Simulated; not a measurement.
# N_i (4-fold void) in AlN (F-43m), charge −2, part 2 of 3

Wanted: the geometry of N_i (4-fold void) at charge −2 in AlN (F-43m), and the states that it brings. We take a cell of 54 host atoms with 1 N put in.

Plane-wave PAW DFT, r2SCAN, HSE06 and PBE0; relaxation and single points of a defect supercell at fixed charge in a uniform background.

So far: The starting structure; Relaxation, r2SCAN.

## (2) Relaxation, r2SCAN (continued)

Level of this step: plane-wave PAW DFT, r2SCAN; relaxation of all atoms of a supercell at fixed charge in a uniform background; PAW set soft_1.

The steps of the relaxation:

| step | energy less that of the first step (eV) | largest force component (eV/Å) |
| --- | --- | --- |
| 1 | 0.0000 | 5.6038 |
| 2 | -3.7374 | 3.4076 |
| 3 | -4.8148 | 2.1446 |
| 4 | -5.1486 | 0.2356 |
| 5 | -5.1628 | 0.0874 |
| 6 | -5.1633 | 0.0764 |
| 7 | -4.9411 | 0.7073 |
| 8 | -5.1655 | 0.0301 |
| 9 | -5.1656 | 0.0100 |

Relaxation step 7 was tried and not accepted.

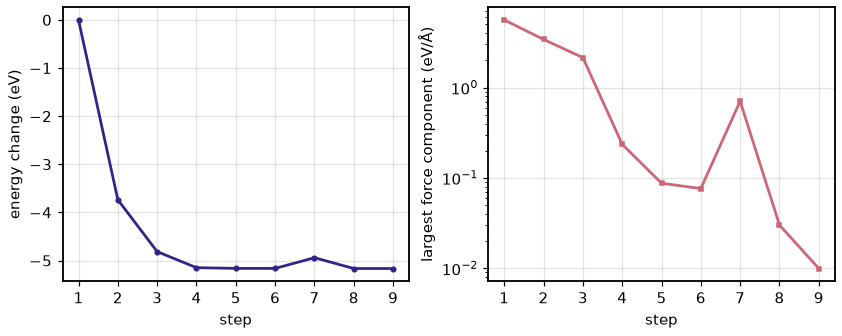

Energy and largest force along the relaxation.

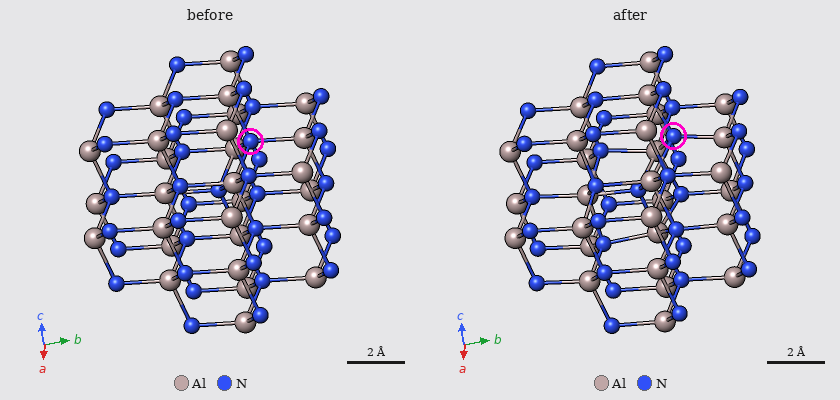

Before and after: the atoms that start within 5 Å of the centre. N4, which moves most, is ringed if it is among them.

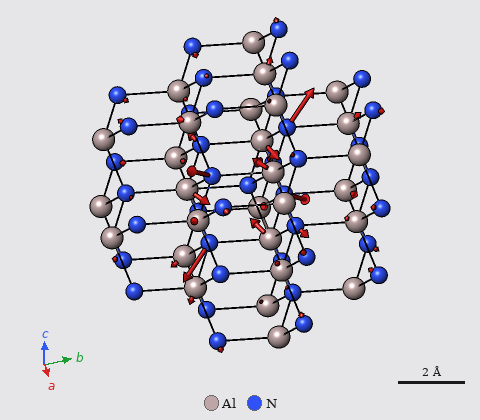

Displacements in the relaxation from the typed sites near the centre, exaggerated, the mean shift taken out; the longest in the cell stands for 0.24 Å.

The atoms that moved most (Å, from the sites as typed, ahead of the random displacement, the mean shift of all atoms taken out):

| atom | dx | dy | dz | length |
| --- | --- | --- | --- | --- |
| N4 | 0.244 | -0.002 | 0.000 | 0.244 |
| N34 | -0.002 | 0.244 | 0.000 | 0.244 |
| N2 | 0.004 | -0.241 | 0.004 | 0.241 |
| N32 | -0.240 | 0.004 | 0.004 | 0.240 |
| Al21 | -0.018 | -0.018 | -0.129 | 0.131 |
| Al19 | 0.014 | 0.014 | -0.129 | 0.131 |
| Al33 | 0.010 | -0.013 | 0.124 | 0.125 |
| Al3 | -0.013 | 0.010 | 0.124 | 0.125 |

The largest force component ends at 0.0100 eV/Å, within the tolerance of 0.02 eV/Å. The energy fell by 5.17 eV, counted from the randomly displaced start.

Neighbours of N55 at the end:

| atom | distance (Å) |
| --- | --- |
| Al21 | 1.802 |
| Al3 | 1.805 |
| Al33 | 1.806 |
| Al19 | 1.810 |
| N16 | 2.255 |
| N20 | 2.270 |
| N32 | 2.426 |
| N2 | 2.427 |
| N34 | 2.427 |
| N4 | 2.427 |

## (3) Geometry, HSE06

A change of functional changes the forces, most of all where a carrier localises, so the structure is relaxed again under HSE06.

Input file qm2_M1.hrelax/input.yaml:

```yaml
crystal:
  checkpoint: "../qm2_M1.relax.run"
  host: checkpoint
total_charge: -2
basis:
  ecutwfc: 420
  xc_grid: 2
hamiltonian:
  xc: hse06
  pseudopotentials: { kind: paw, paw: { folder: soft_1 } }
kpoints:
  mp_grid: { grid: [1, 1, 1], shift: [0.25, 0.25, 0.25] }
magnetization:
  spin_polarized: true
  initial_magnetization: 1
  spin_locking: { lock_magnetization: hard }
scf:
  occupations: { method: fixed }
  max_iter: 60
output:
  forces: true
  charged_corrections:
    epsilon: 4.64
    static_epsilon: 8.51
    defect_position: [0.25, 0.916667, 0.25]
relax:
  f_tol: 0.03
  max_steps: 40
  escape_saddle: false
checkpoint:
  write: "../qm2_M1.hrelax.run"
  compress: false
  write_wavefunctions: true
  write_every: 100000
```

Run with:

```sh
dft run input.yaml --threads 8 --pin off --max-ram 18841MiB --backend cpu --events-out ev --progress --plain --runs-dir out
```

Numbers of over 12 decimals in the logs are rounded to 6 here.

Log:

```text
[...]
Warning: kpoints.mp_grid.shift: disabling space-group detection — at a shift other than 0 and half a step a hybrid functional's run that is held to the crystal's symmetry can end above its lowest state, and by default nothing tells of it, so the full k-mesh [...]
crystal.checkpoint: the structure is that of <dir>, a `relax` run, at its step 9: its result, under r2scan at a charge of -2 e; 55 atoms read, 1 with a starting moment; this deck's functional is hse06; [...]
exact exchange: scf.exx.singularity resolves to wigner_seitz, which cuts the screened interaction at the faces of the exchange supercell's Wigner-Seitz cell, so that each pair interacts once, at the shortest of its separations (the periodic images that this [...]
[...]
davidson cushion auto → on  (no smearing: the cushion is to keep the highest requested band from converging to the state above it; pin scf.eigensolver.cushion to override)
Crystal: 55 atoms, lattice volume = 563.102 Å³
Basis set: ecut = 420 eV, 10969 PW (Γ), exchange–correlation on 128×128×128 points (8 copies of the dense FFT grid, shifted against one another)
Bands: 167, of which v1, the nominal top of the filled ones, is band 112 counted from 1 (111 counted from 0)
Symmetry: 1 space group operations
k-points: 1
[...]
Starting moments: Σ|m| = 1 μB on 1 of 55 sites
[...]
SCF iter  13: F=-25309.712025 eV  HF=-25309.712025 eV  |F-HF|=2.10e-9  |Δ(HF+E_count)|=   1.39e-7  Δρ=1.64e-6 (↑1.64e-6 ↓1.31e-6)  dr2=1.19e-8  dr2_m=8.42e-9  M=1.000 μB ∫|m|=1.093 μB  ethr=1.99e-10  ⟨swp⟩=4.0  Hψ=988  notcnv=0
SCF 1 converged in 13 iterations: F = -25309.712025 eV  dr2 = 1.19e-8
[...]
Starting moments: Σ|m| = 1 μB on 1 of 55 sites; this step starts from the density that it was given
[...]
Exchange kernel: α = 0.2500, screened, ω = 0.2079 Å⁻¹, Wigner–Seitz truncation, v(0) = 812.2802 eV·Å³, q-mesh 1×1×1, nearest image of the exchange supercell L = 9.27 Å, pair-density grid 40×40×40, without the augmentation charges, whose exchange is taken in [...]
Frozen-core exchange: fock
[...]
SCF iter   6: F=-25322.409175 eV  HF=-25322.409179 eV  |F-HF|=3.25e-6  |Δ(HF+E_count)|=   5.76e-6  Δρ=4.02e-5 (↑4.02e-5 ↓3.38e-5)  dr2=8.01e-6  dr2_m=4.89e-6  M=1.000 μB ∫|m|=1.139 μB  ethr=1.73e-8  ⟨swp⟩=5.0  Hψ=834  notcnv=0
SCF 2 stopped early in 6 iterations: F = -25322.409175 eV  dr2 = 8.01e-6
  Residual-converged pass: ⟨swp⟩=3.0  Hψ=848  notcnv=0  max |occ|·‖R‖ = 3.8e-6 eV (tolerance 6.7e-6 eV)  dr2=8.49e-6  dr2_m=4.89e-6  dr2_onsite=1.19e-6  max |Δocc| = 0.0e0
hybrid outer 1: dexx = +9.408e-2 eV, tail = 5.67e-5 eV
SCF iter   1: F=—  HF=-25322.408696 eV  |F-HF|=—  |Δ(HF+E_count)|=         —  Δρ=2.08e-5 (↑1.77e-5 ↓2.08e-5)  dr2=6.50e-6  dr2_m=5.59e-7  M=1.000 μB ∫|m|=1.140 μB  β_m=0.30  ethr=1.27e-7  ⟨swp⟩=4.0  Hψ=771  notcnv=0
[...]
SCF iter   4: F=-25322.408696 eV  HF=-25322.408696 eV  |F-HF|=1.24e-8  |Δ(HF+E_count)|=   2.36e-7  Δρ=4.33e-6 (↑4.33e-6 ↓3.94e-6)  dr2=6.70e-8  dr2_m=6.38e-8  M=1.000 μB ∫|m|=1.140 μB  ethr=2.94e-10  ⟨swp⟩=4.5  Hψ=753  notcnv=0  defer=5
SCF 3 converged in 4 iterations: F = -25322.408696 eV  dr2 = 6.70e-8
[...]
hybrid outer 2: dexx = +1.071e-6 eV, tail = 2.99e-7 eV, Δε = 1.17e-3 eV (about 1.06e-4 eV left of the loop's levels), ΔF = 4.87e-4 eV/Å (tail 2.70e-4)
this state was not tested for a lower state beside it, because the functional holds exact exchange (a hybrid, or Hartree-Fock), whose exchange loop this test does not read (fock_operator); [...]
relax step   1: F+E_penalty+E_count = -25322.40869591 eV  Δ(F+E_penalty+E_count) = +0.000e0 eV  max|allowed force component| = 7.973e-2 eV/Å  Δτ_max = 0.0000 Å  (23 SCF iters, accepted)
[...]
SCF iter   5: F=-25322.409368 eV  HF=-25322.409368 eV  |F-HF|=2.08e-8  |Δ(HF+E_count)|=   1.57e-7  Δρ=7.49e-6 (↑7.13e-6 ↓7.49e-6)  dr2=2.25e-7  dr2_m=1.79e-7  M=1.000 μB ∫|m|=1.140 μB  ethr=9.95e-10  ⟨swp⟩=5.5  Hψ=879  notcnv=0
SCF 4 stopped early in 5 iterations: F = -25322.409368 eV  dr2 = 2.25e-7
[...]
hybrid outer 1: dexx = +1.299e-3 eV, tail = 1.27e-6 eV
SCF iter   1: F=—  HF=-25322.409350 eV  |F-HF|=—  |Δ(HF+E_count)|=         —  Δρ=2.59e-6 (↑2.48e-6 ↓2.59e-6)  dr2=1.26e-7  dr2_m=1.45e-8  M=1.000 μB ∫|m|=1.140 μB  β_m=0.30  ethr=2.84e-9  ⟨swp⟩=7.0  Hψ=760  notcnv=0
SCF iter   2: F=-25322.409350 eV  HF=-25322.409350 eV  |F-HF|=1.01e-8  |Δ(HF+E_count)|=   1.20e-8  Δρ=1.88e-6 (↑1.81e-6 ↓1.88e-6)  dr2=2.36e-8  dr2_m=1.05e-8  M=1.000 μB ∫|m|=1.140 μB  ethr=5.51e-11  ⟨swp⟩=6.0  Hψ=900  notcnv=0  defer=2
SCF 5 converged in 2 iterations: F = -25322.409350 eV  dr2 = 2.36e-8
[...]
relax step   2: F+E_penalty+E_count = -25322.40934957 eV  Δ(F+E_penalty+E_count) = -6.537e-4 eV  max|allowed force component| = 1.762e-2 eV/Å  Δτ_max = 0.0038 Å  (7 SCF iters, accepted)
hybrid SCF converged: 2 outer / 7 inner (+0 warm-up), last move |dexx| = 2.51e-8 eV, tail = 7.28e-8 eV
Magnetization: 1.0000 μB (112.0000 up, 111.0000 down)
Absolute magnetization: 1.1423 μB (∫|ρ↑−ρ↓|, with the PAW one-centre terms)
[...]
Per-site moments (μB) at R_I (Å): [(4.674261245887205e-5, 0.742666), (-0.00116754, 0.739912), (0.00250138, 0.745132), [... 52 left out ...]
Free energy (F): -25322.409350 eV
[...]
Internal energy: -25322.409350 eV  (E = F + TS)
E sigma→0 (E₀):  -25322.409350 eV
Fermi energy:    7.932907 (↑ 7.896210, ↓ 7.932907) eV
[...]
--- Forces (eV/Å), atoms counted from 1 ---
  atom   1  Al    -0.00537887    -0.00536070    -0.01105557
  atom   2  N      0.00227912     0.01684569     0.00185582
  atom   3  Al     0.01442955    -0.01083203    -0.01131274
  atom   4  N     -0.01692982    -0.00031293     0.00064865
  [... 11 atoms left out ...]
  atom  16  N      0.00217505     0.00057541     0.01762396
  [... 2 atoms left out ...]
  atom  19  Al    -0.01095034    -0.01433669     0.01456043
  atom  20  N      0.00124499     0.00141643    -0.01410576
  atom  21  Al     0.01452623     0.01062061     0.01204955
  [... 11 atoms left out ...]
  atom  33  Al    -0.01227963     0.01592685    -0.01396272
  atom  34  N      0.00027834    -0.01336727    -0.00036654
  [... 20 atoms left out ...]
  atom  55  N     -0.00308886    -0.00139935    -0.00544707
  max |Σ_I F_I| component: 3.79e-5 eV/Å
--- Charged-cell corrections in eV (Makov–Payne, q = -2.000 e, ε = 8.510) ---
[...]
E_corr1          = +1.183667  (monopole, q²α_M/2εL)
[...]
--- Band table (eV) ---
[...]
guard bands above this table: 16 of the run's 167 bands. The solve was not asked for them (output.publish_guard_bands: true or output.eigenvalues: true publishes all)
--- Relaxed structure (2 steps of the walk, 2 accepted, 0 SCFs on fresh bases) ---
  F+E_penalty+E_count = -25322.40934957 eV   max|allowed force component| = 1.762e-2 eV/Å
  atoms:
    - { symbol: Al, position: [-0.004912, 0.003345, -0.004177], spin: 0.0 }
    - { symbol: N, position: [0.065409, 0.102493, 0.063275], spin: 0.0 }
    - { symbol: Al, position: [0.011414, 0.008096, 0.321962], spin: 0.0 }
    - { symbol: N, position: [0.064929, 0.102301, 0.433469], spin: 0.0 }
    [... 11 atoms left out ...]
    - { symbol: N, position: [0.078051, 0.744548, 0.421245], spin: 0.0 }
    [... 2 atoms left out ...]
    - { symbol: Al, position: [0.323835, -0.009663, 0.010171], spin: 0.0 }
    - { symbol: N, position: [0.422697, 0.089211, 0.075653], spin: 0.0 }
    - { symbol: Al, position: [0.323847, -0.009658, 0.338985], spin: 0.0 }
    [... 11 atoms left out ...]
    - { symbol: Al, position: [0.341552, 0.677990, 0.321944], spin: 0.0 }
    - { symbol: N, position: [0.435768, 0.731474, 0.433434], spin: 0.0 }
    [... 20 atoms left out ...]
    - { symbol: N, position: [0.249738, 0.916326, 0.249173], spin: 1.0 }
```

It took 2.4 min on 8 threads of Arm Neoverse V1, shared host; peak memory 2 GiB.

Hardly anything moved in the relaxation; the energy changed by under 0.2 meV an atom.

The largest force component ends at 0.0176 eV/Å, within the tolerance of 0.03 eV/Å. The energy fell by 0.00 eV.

Neighbours of N55 at the end:

| atom | distance (Å) |
| --- | --- |
| Al21 | 1.803 |
| Al3 | 1.806 |
| Al33 | 1.806 |
| Al19 | 1.811 |
| N16 | 2.251 |
| N20 | 2.267 |
| N2 | 2.427 |
| N32 | 2.427 |
| N4 | 2.427 |
| N34 | 2.427 |

## (4) Levels and charges at this geometry

The relaxed structure is kept and the sampling changed to a 2×2×2 shifted mesh. This run also reports how far each state near the gap is spread, and the spin density at the nuclei.

The sampling is now a 2×2×2 shifted mesh.

Input file qm2_M1.hyb/input.yaml:

```yaml
crystal:
  checkpoint: "../qm2_M1.hrelax.run"
  host: checkpoint
total_charge: -2
basis:
  ecutwfc: 420
  xc_grid: 2
hamiltonian:
  xc: hse06
  pseudopotentials: { kind: paw, paw: { folder: soft_1 } }
kpoints:
  mp_grid: { grid: [2, 2, 2], shift: [0.5, 0.5, 0.5] }
magnetization:
  spin_polarized: true
  initial_magnetization: 1
  spin_locking: { lock_magnetization: hard }
scf:
  occupations: { method: fixed }
  max_iter: 60
output:
  forces: true
  charged_corrections:
    epsilon: 4.64
    static_epsilon: 8.51
    defect_position: [0.25, 0.916667, 0.25]
  eigenvalues: true
  eigenstates: { localisation: true }
  populations: true
  efg: {}
  write_density: true
  write_potential: true
  volumetric_format: npy
checkpoint:
  read: "../qm2_M1.hrelax.run"
  write: "../qm2_M1.hyb.run"
  compress: false
  write_wavefunctions: false
  write_every: 100000
```

Log:

```text
[...]
Warning: checkpoint.read: spin seed differs: saved <digest>, current <digest>; [...]
[...]
Crystal: 55 atoms, lattice volume = 563.102 Å³
Basis set: ecut = 420 eV, 10969 PW (Γ), exchange–correlation on 128×128×128 points (8 copies of the dense FFT grid, shifted against one another)
Bands: 167, of which v1, the nominal top of the filled ones, is band 112 counted from 1 (111 counted from 0)
Symmetry: 1 space group operations
[...]
k-points: 4 of 8 (time reversal used)
[...]
Stability of the state it starts from, as read at its close in the collinear treatment: not read, because the functional holds exact exchange (a hybrid, or Hartree-Fock), whose exchange loop this test does not read (fock_operator); its run was given moments
[...]
Frozen-core exchange: fock
[...]
--- Charged-cell corrections in eV (Makov–Payne, q = -2.000 e, ε = 4.640 of the electrons, 8.510 with the ions) ---
[...]
E_corr1          = +2.170906  (monopole, q²α_M/2εL)
  F Makov-Payne    = n/a  (the rows are of the electrons' constant alone; dft place-levels tells what screens the charge)
[...]
--- Band table (eV; the first three rows and the last of 8) ---
[...]
[... further k-points left out ...]
--- Löwdin populations: 55 sites ---
  site symbol       q [e]    m [muB]
     0     Al      1.9296    -0.0003
     1      N      6.0515    -0.0006
     2     Al      1.9143    -0.0107
     3      N      6.0514    -0.0006
  [... 11 atoms left out ...]
    15      N      5.9856     0.1722
  [... 2 atoms left out ...]
    18     Al      1.9139    -0.0101
    19      N      5.9902     0.1632
    20     Al      1.9141    -0.0106
  [... 11 atoms left out ...]
    32     Al      1.9142    -0.0107
    33      N      6.0515    -0.0006
  [... 20 atoms left out ...]
    54      N      5.9671     0.6411
  spilling = 0.008462 (of n_electrons = 223.000000)
[key lines of the parts left out:]
Magnetization: 1.0000 μB (112.0000 up, 111.0000 down)
Free energy (F): -25324.534589 eV
Fermi energy:    8.036140 (↑ 7.974253, ↓ 8.036140) eV
```

Wall time 7.3 min (8 threads); peak memory 8.1 GiB; 56 min of CPU time.

Under HSE06 at a 2×2×2 shifted mesh the largest force component on this structure is 0.09 eV/Å.

States next to the filling edge at the first k-point, on the run's own zero (eigenstates.tsv). The participation number counts the atoms that a state is spread over, of 55; bands count from 0.

| spin | band | energy (eV) | occupation | participation | largest share on | share |
| --- | --- | --- | --- | --- | --- | --- |
| down | 105 | 6.014 | 1.00 | 15.9 | N32 | 0.11 |
| down | 106 | 6.079 | 1.00 | 12.5 | N20 | 0.21 |
| down | 107 | 6.289 | 1.00 | 15.5 | N28 | 0.13 |
| down | 108 | 6.298 | 1.00 | 14.9 | N24 | 0.14 |
| down | 109 | 7.836 | 1.00 | 5.0 | N55 | 0.41 |
| down | 110 | 7.936 | 1.00 | 5.5 | N55 | 0.38 |
| down | 111 | 10.630 | 0.00 | 4.6 | N55 | 0.43 |
| down | 112 | 11.864 | 0.00 | 45.0 | Al13 | 0.04 |
| down | 113 | 12.005 | 0.00 | 49.5 | Al13 | 0.03 |
| down | 114 | 12.014 | 0.00 | 50.2 | Al13 | 0.03 |
| down | 115 | 12.253 | 0.00 | 52.4 | N48 | 0.03 |
| up | 106 | 6.011 | 1.00 | 14.2 | N4 | 0.12 |
| up | 107 | 6.249 | 1.00 | 12.4 | N24 | 0.17 |
| up | 108 | 6.267 | 1.00 | 16.3 | N40 | 0.13 |
| up | 109 | 7.593 | 1.00 | 5.4 | N55 | 0.39 |
| up | 110 | 7.727 | 1.00 | 5.9 | N55 | 0.36 |
| up | 111 | 7.902 | 1.00 | 4.7 | N55 | 0.38 |
| up | 112 | 11.860 | 0.00 | 45.0 | Al13 | 0.04 |
| up | 113 | 11.949 | 0.00 | 50.0 | Al13 | 0.03 |
| up | 114 | 12.003 | 0.00 | 49.4 | Al13 | 0.03 |
| up | 115 | 12.239 | 0.00 | 52.2 | N48 | 0.03 |
| up | 116 | 12.722 | 0.00 | 48.6 | Al23 | 0.04 |

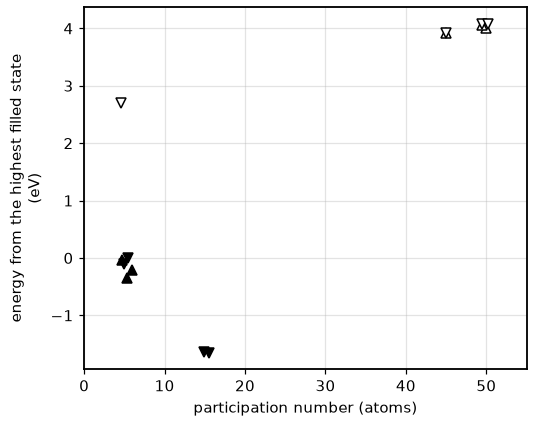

States next to the filling edge at the first k-point: energy against spread. Filled marks are occupied, open marks empty; triangles up and down are the spins.

Under HSE06 at the first k-point of a 2×2×2 shifted mesh, the highest filled state is spin down, spread over 5 of 55 atoms, and the lowest empty one, 2.69 eV above it, is spin down, spread over 5 of 55 atoms.

Löwdin populations of the atoms near the centre, and their excess over far atoms of the same element, which can also hold differences between inequivalent host sites (the log counts sites from 0):

| atom | distance from the centre (Å) | electrons | excess |
| --- | --- | --- | --- |
| N55 | 0.01 | 5.967 | -0.084 |
| Al21 | 1.79 | 1.914 | -0.010 |
| Al3 | 1.81 | 1.914 | -0.010 |
| Al33 | 1.81 | 1.914 | -0.010 |
| Al19 | 1.82 | 1.914 | -0.010 |
| N16 | 2.26 | 5.986 | -0.065 |
| N20 | 2.26 | 5.990 | -0.061 |
| N4 | 2.42 | 6.051 | 0.001 |

The largest moments in the atoms' spheres: N55 0.46, N16 0.14, N20 0.13, N10 0.00, N52 0.00, N12 0.00 μB.

Contact couplings A = (2/3) μ0 ge μB gN μN ρs / (2S h), for each element's most abundant magnetic isotope:

| atom | isotope | distance from the centre (Å) | contact spin density (e/Å³) | A (MHz) |
| --- | --- | --- | --- | --- |
| N16 | 14N | 2.26 | 0.966 | 46.2 |
| N20 | 14N | 2.26 | 0.922 | 44.1 |
| Al3 | 27Al | 1.81 | -0.0911 | -15.7 |
| Al33 | 27Al | 1.81 | -0.0911 | -15.7 |
| Al21 | 27Al | 1.79 | -0.0837 | -14.5 |
| Al19 | 27Al | 1.82 | -0.0818 | -14.1 |
| N55 | 14N | 0.01 | 0.246 | 11.8 |
| Al17 | 27Al | 3.59 | 0.0293 | 5.1 |
| Al15 | 27Al | 3.60 | 0.0280 | 4.8 |
| Al37 | 27Al | 3.60 | 0.0271 | 4.7 |

[end of part 2 of 3]

[Logs are printed without paths, hosts, clocks, repeated set-up lines and the standing remarks that a program may print on its own settings, such as how far it seeks lower states.]

[Hosts, paths, dates, database ids (printed as entryN), source tags and the programs' standing remarks are cut or masked in the printed files.]

[A defect's name tells the site on which it was built; relaxed atoms can leave that site.]

[For some hosts the program warned that the k-mesh of the response run may be too coarse for force constants and the static dielectric constant; such warnings are not shown here.]
